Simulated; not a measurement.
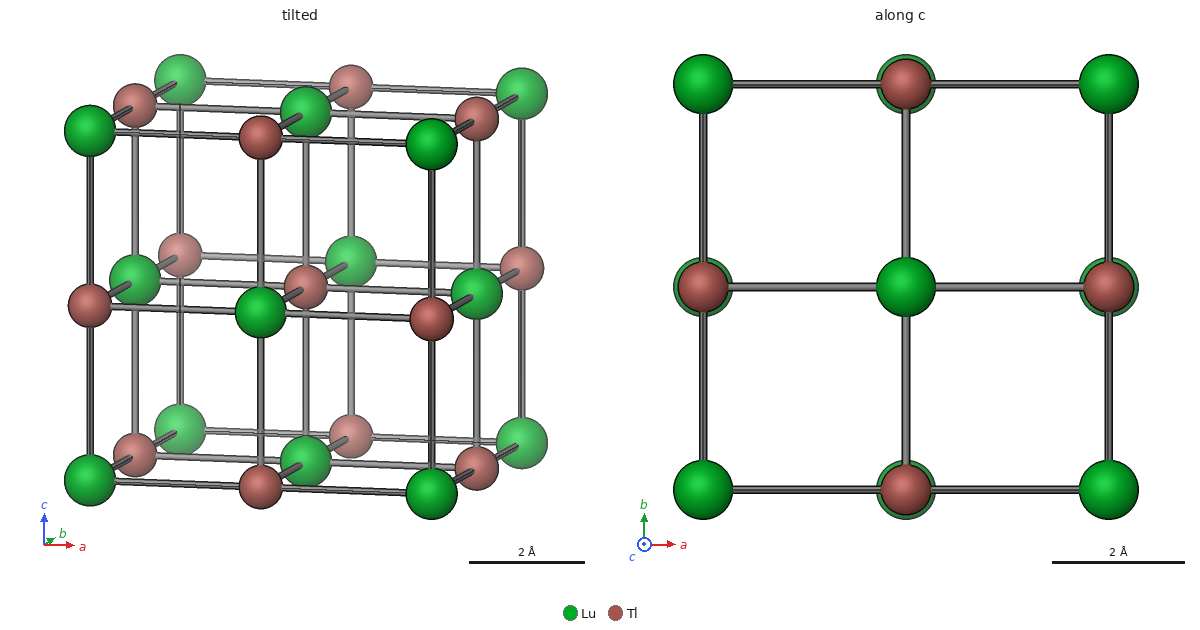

Crystal structure, ball-and-stick style, seen slightly off an axis and along the c axis. One conventional unit cell is framed, with atoms on its boundary repeated. Cell: a = 6.18 Å, b = 6.18 Å, c = 6.18 Å, α = 90.00°, β = 90.00°, γ = 90.00°.

The structure comes from a random cell made by a generator, so it need not be a real form of the compound. Earlier steps of the study may have refined or changed the cell and positions. The program was used for an electronic-structure calculation on it.

### Notes on the structure:

The formula is LuTl. It belongs to space group Fm-3m (No. 225) and has a face-centred cubic lattice. This arrangement goes by the name rock salt (NaCl type). It has 8 atoms to the cell (4 Lu, 4 Tl). Around each Lu lie six Tl in an octahedral arrangement at about 3.1 Å. The Tl atoms are each bonded to six Lu in an octahedral arrangement at about 3.1 Å. The bonds build a three-dimensional framework.

Level of theory and settings: DFT PBE, scalar-relativistic, plane waves, PAW, E_cut = 420 eV, k-points about 0.11 Å⁻¹ apart, Gaussian smearing of 0.1 eV, no spin polarisation.

### Does it come out as a metal, or with a gap?

A metal: bands cross the Fermi level.

### What charge does Bader's analysis assign to each element?

Lu +1.39 e; Tl -1.39 e.

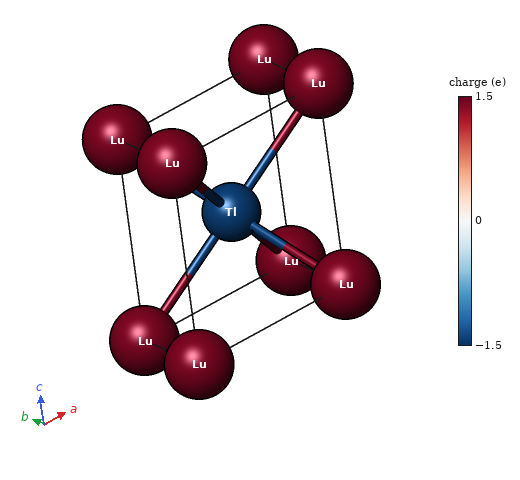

The atoms coloured by those charges. The run's cell of 2 atoms is drawn, so axes and origin can differ from the first picture.

### Is the structure in equilibrium?

Yes. All forces vanish to within 0.01 eV/Å. The pressure is 0.0 GPa, close to zero.

Time and hardware: the PBE single point behind this (2 atoms in its input) took 31 s (wall time) on one thread of Arm Neoverse V2, with a peak memory of 0.5 GiB. Launch command: `dft run input.yaml --threads 1 --pin off --max-ram 2560MiB --backend cpu --events-out ev --progress --plain --runs-dir out`. The host was shared, so the time is rough. The program was a development build.
